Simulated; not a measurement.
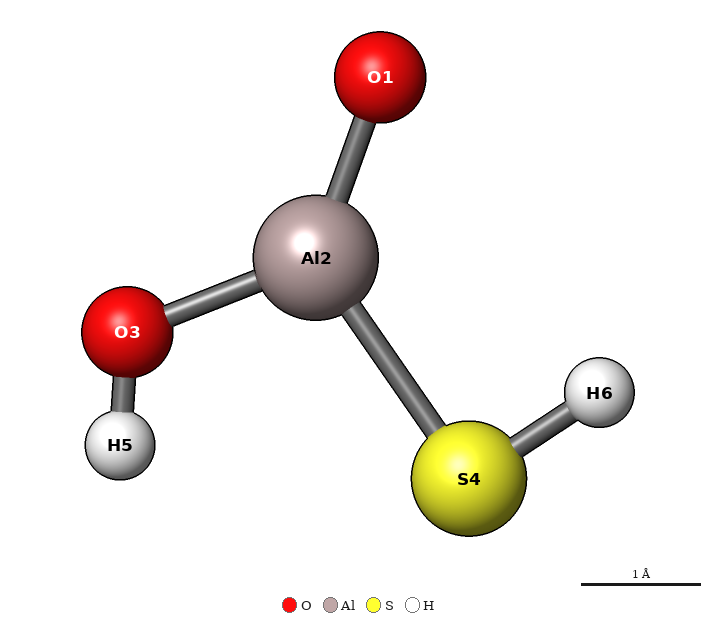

Numbered structure. The species has charge −1 and is a spin singlet. Computed geometry: PBE0-D4/def2-TZVPD optimisation. No frequency run is at hand to confirm it as a minimum.

How are the neighbours of atom 2 arranged?

Al2 has 3 neighbours (O1 at 1.63, O3 at 1.74, S4 at 2.28 Å); the arrangement is trigonal planar.

What is the geometry at S4?

S4 has 2 neighbours (Al2 at 2.28, H6 at 1.34 Å); the arrangement is bent.

How are the neighbours of atom 3 arranged?

O3 has 2 neighbours (Al2 at 1.74, H5 at 0.96 Å); the arrangement is bent.

Run time: the PBE0-D4/def2-TZVPD run behind this (6 atoms in its input) took 36 s on 2 threads of Arm Neoverse V2. The host was shared, and the program was a development build.
